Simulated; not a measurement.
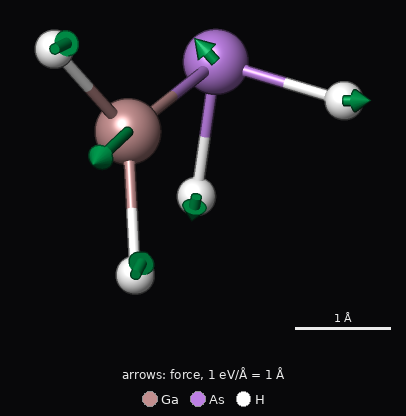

Starting geometry of GaAsH4 with the computed forces as green arrows. The picture is a ball-and-stick view, seen from a free direction.

The start comes from GFN2-xTB.

Method: RKS PBE0-D4/def2-TZVP. Set-up: force threshold 0.005 eV/Å; at most 150 steps.

Is this structure relaxed? If not, where do the atoms go?

It isn't relaxed: the largest force vector, on the Ga atom, is 1.10 eV/Å. The final displacements have little in common with the starting forces (cosine between the two patterns 0.05). The largest moves after the best rigid fit, 0.83 Å, are those of H atoms. By element the largest moves are H 0.83 Å, As 0.41 Å, Ga 0.18 Å. Among the contacts that change: Ga–H 1.610 → 1.570 Å, As–Ga 2.424 → 2.413 Å, As–H 1.513 → 1.521 Å. Bond angles that change, for instance: H–Ga–H 106.9° → 121.1°, As–Ga–H 128.6° → 119.3°, Ga–As–H 86.7° → 92.9°. Among other motions, groups turn about As–Ga by about 70°. The energy falls by 0.213 eV in 10 geometry steps. The largest force component goes from 1 to 0.001 eV/Å.

The PBE0-D4/def2-TZVP relaxation behind this (6 atoms in its input) took 24 s of wall time on 2 threads of AMD EPYC 7B13. The command was `dft run in.yaml --threads 2 --pin off --events-out ev --progress --plain --max-ram 4352MiB`. The host was shared, and the program was a development build.
